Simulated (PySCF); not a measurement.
## P2H2F2: excited-state calculation

The run: excited-state calculation of P2H2F2. Method and program: TDDFT PBE0/def2-SVPD, vertical, gas phase, core orbitals frozen in the response (PySCF 2.14.0).

The geometry comes from this level: GFN2-xTB.

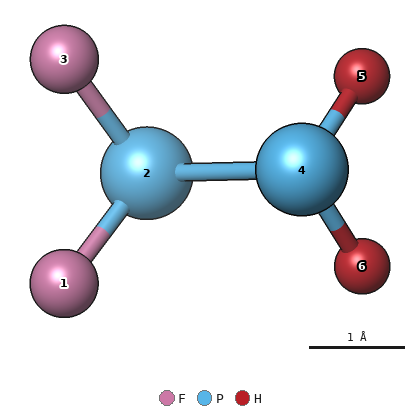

**Figure 1.** The input geometry (ball-and-stick view, seen on its broad side; atoms are numbered from 1 in the order of the input). Bond lengths as drawn: F–P 1.62 Å, H–P 1.40 Å and P–P 2.19 Å.

## Input file
```
{"job": {"kind": "uv", "xc": "PBE0", "basis": "def2-SVPD", "nstates": 6, "ntriplets": 2}, "charge": 0, "multiplicity": 1}
F     -1.520990    -0.990049    -0.864247
P     -0.812564     0.414748    -0.471970
F     -1.695053     0.623946     0.871927
P      0.975378    -0.422399     0.486703
H      1.452045     0.871022     0.715132
H      1.604307    -0.495278    -0.759120
```

The first line tells a small driver script what to run in PySCF; the rest is the geometry in Å.

Machine: 1 CPU thread, shared host.

Command:
```bash
OMP_NUM_THREADS=1 python <driver script> task.json out
```

## The program's output
```
coarse grid: 6664 points
cycle   1  E = -882.6719865806  dE =  3.086e-01  |g| = 6.064e-01  |ddm| = 2.676e+00
cycle   2  E = -882.5527633984  dE =  1.192e-01  |g| = 1.038e+00  |ddm| = 1.201e+00
cycle   3  E = -882.7399808573  dE = -1.872e-01  |g| = 4.186e-02  |ddm| = 7.306e-01
cycle   4  E = -882.7402714245  dE = -2.906e-04  |g| = 1.834e-02  |ddm| = 8.426e-02
cycle   5  E = -882.7403705341  dE = -9.911e-05  |g| = 4.532e-03  |ddm| = 3.625e-02
cycle   6  E = -882.7403789664  dE = -8.432e-06  |g| = 3.952e-04  |ddm| = 8.641e-03
final grid: 57808 points
cycle   7  E = -882.8374727990  dE = -1.064e-05  |g| = 1.523e-03  |ddm| = 4.966e-02
cycle   8  E = -882.8374730581  dE = -2.591e-07  |g| = 1.229e-03  |ddm| = 5.029e-03
cycle   9  E = -882.8374734250  dE = -3.669e-07  |g| = 2.555e-04  |ddm| = 2.036e-03
cycle  10  E = -882.8374734368  dE = -1.176e-08  |g| = 8.805e-05  |ddm| = 3.007e-04
cycle  11  E = -882.8374734382  dE = -1.461e-09  |g| = 1.741e-05  |ddm| = 9.952e-05
cycle  12  E = -882.8374734383  dE = -9.709e-11  |g| = 3.909e-06  |ddm| = 2.690e-05
```

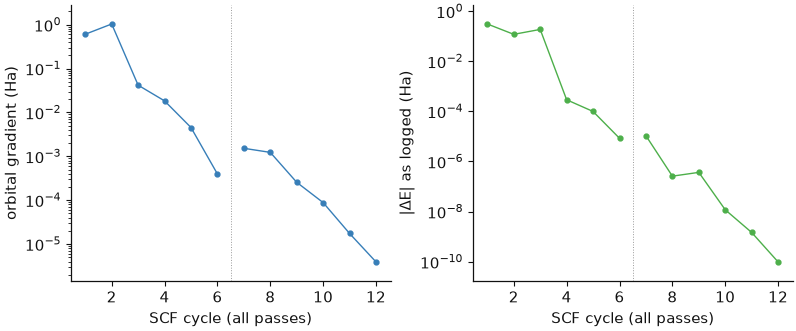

**Figure 2.** Convergence of the self-consistent field: orbital gradient and size of the energy change against the SCF cycle. The dotted line marks the change from a coarse to the final integration grid. The first 6 cycles use a coarse grid, the final grid takes over at cycle 7, and the field converges after 12 cycles in all.

```
converged SCF energy = -882.8374734383

Static polarisability (au): isotropic 54.006, principal 45.524 47.047 69.445

Singlet excitations
state   eV       nm        f      main configurations
  1   4.9351    251.2   0.01181   H->L 0.99
  2   6.0994    203.3   0.30589   H->L+1 0.88
  3   6.5818    188.4   0.00481   H->L+3 0.98
  4   6.6202    187.3   0.04903   H->L+2 0.88
  5   6.8583    180.8   0.00074   H-1->L 0.99
  6   7.2474    171.1   0.15040   H->L+4 0.92

Triplet excitations (Tamm-Dancoff, eV): 4.0253 4.3193
```

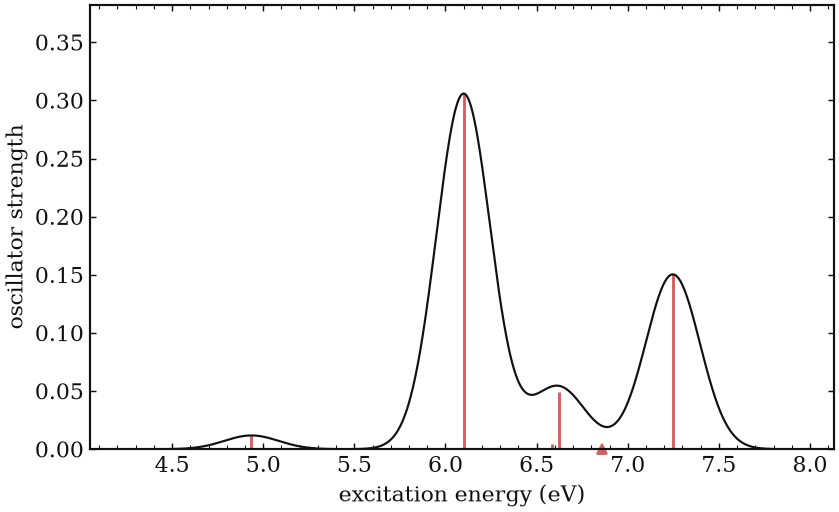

**Figure 3.** Computed excitations as sticks (degenerate states added up, dark ones marked on the axis), with a Gaussian envelope of 0.35 eV full width at half maximum, scaled to the tallest. Of the 6 states the lowest lies at 4.94 eV (f = 0.012); the strongest line is at 6.10 eV, or 203 nm (f = 0.306).

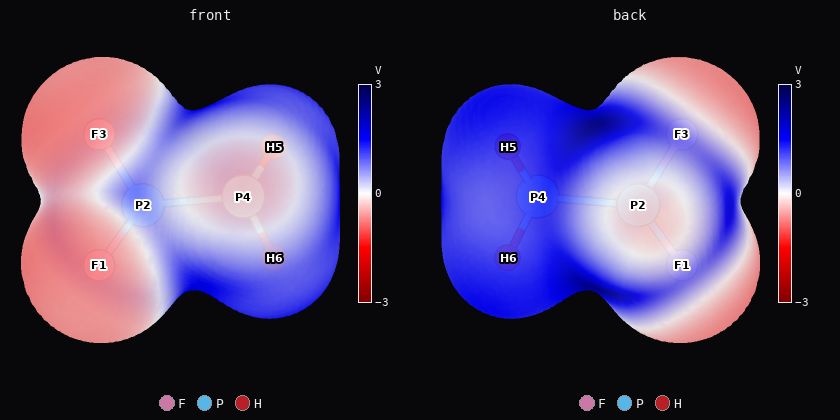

**Figure 4.** The molecular electrostatic potential painted on the density surface at 0.004 e/bohr³, seen at a tilt and from behind; the colour scale runs from red (negative) to blue (positive). Its dipole moment is 2.30 D.

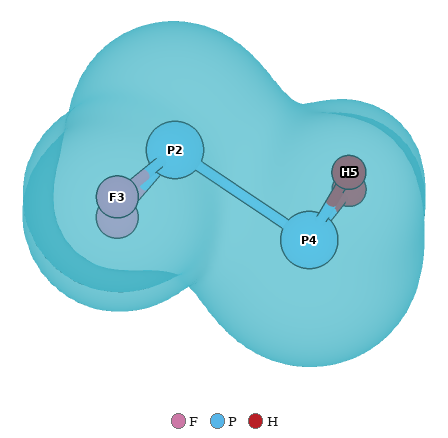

**Figure 5.** Isosurface of the electron density at 0.05 e/Å³ (cyan), seen from the side. At this value the surface is in one piece. On the grid the lowest density along these lines, outside the cores, is 0.96 e/Å³ (P–F, 1.62 Å), 0.86 e/Å³ (P–P, 2.19 Å) and 1.1 e/Å³ (P–H, 1.40 Å).

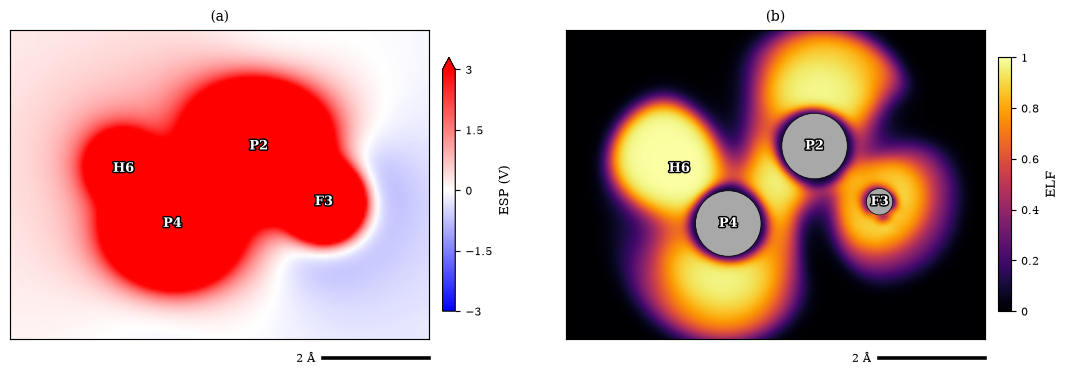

**Figure 6.** (a) molecular electrostatic potential; (b) electron localisation function on the plane of atoms P2, P4 and H6. Grey discs, where drawn, cover atomic cores. P–F (1.62 Å): the ELF peaks at about 0.80 between the atoms, which marks a polar covalent bond. P–P (2.19 Å): the ELF peaks at about 0.95 between the atoms (localised, shared-pair bonding). P–H (1.40 Å): the ELF climbs to about 1 towards the hydrogen, as it does in any bond to H.

## Key numbers

| quantity | value |
| --- | --- |
| outcome | converged |
| total energy | −882.837473 hartree |
| HOMO | −7.48 eV |
| LUMO | −1.04 eV |
| dipole moment | 2.30 D |
| mean polarisability | 54.01 a.u. |
| lowest singlet excitation | 4.94 eV |
| wall time | 16 s |
| peak memory | 0.46 GiB |

Hardware used: one thread of AMD EPYC. The machine was shared with other jobs.
